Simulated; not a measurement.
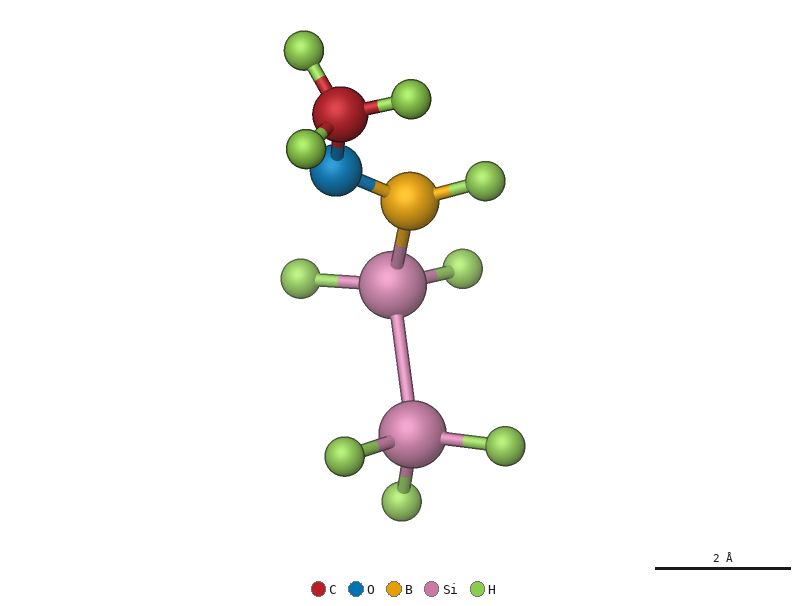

Rendered structure (ball-and-stick style).

Computed geometry: PBE-D4/def2-SVP optimisation. No frequency run is at hand to confirm it as a minimum.

Description:

The molecule is CH9BOSi2. SMILES: `COB[SiH2][SiH3]`. It has no ring. Among its groups: Si–H bond, B–H bond. The point group is C1. Coordination: 1 C tetrahedral; 1 O bent; 1 B trigonal planar; 2 Si tetrahedral.

Run time: the calculation behind this (14 atoms in its input) took 27 s (wall time) on 4 threads of Arm Neoverse V2. The host was shared, so the time is rough. The program was a development build.
